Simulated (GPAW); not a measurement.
# Eigenchannels: Sn chain with one C atom in line

The transmission of a Sn chain with one C atom in line is taken apart here into eigenchannels, independent ways through the junction (PBE in GPAW, DZP basis). They are numbered by size at each energy, so that one number can stand for different waves at different energies. Spin–orbit coupling is left out. Both spins are treated alike.

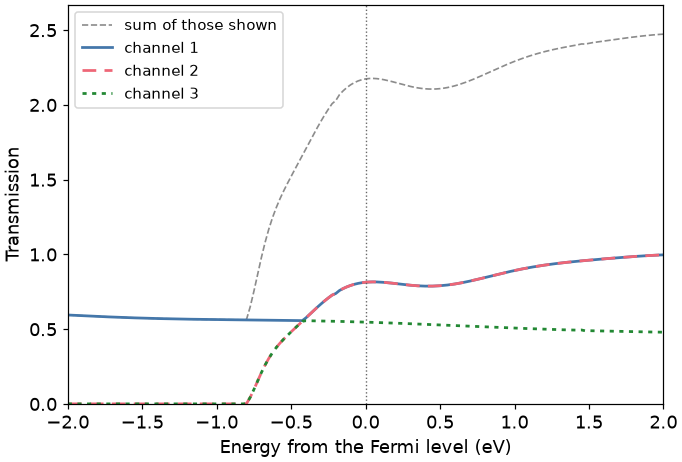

At the Fermi level channel 1, channel 2 and channel 3 pass 0.81, 0.81 and 0.55 of an electron wave for each spin. In this window channel 2 passes more than a tenth only from −0.72 eV on. The leads are straight, evenly spaced chains, which a free chain of such atoms needn't be.

Unless a measurement is named, the values are calculated.

The run (GPAW, transmission, PBE, LCAO, Sn12C, 13 atoms, k-mesh 1×1×3, basis dzp, transverse mesh 1×1) took 57 s on 1 thread of Arm Neoverse V1, shared host.
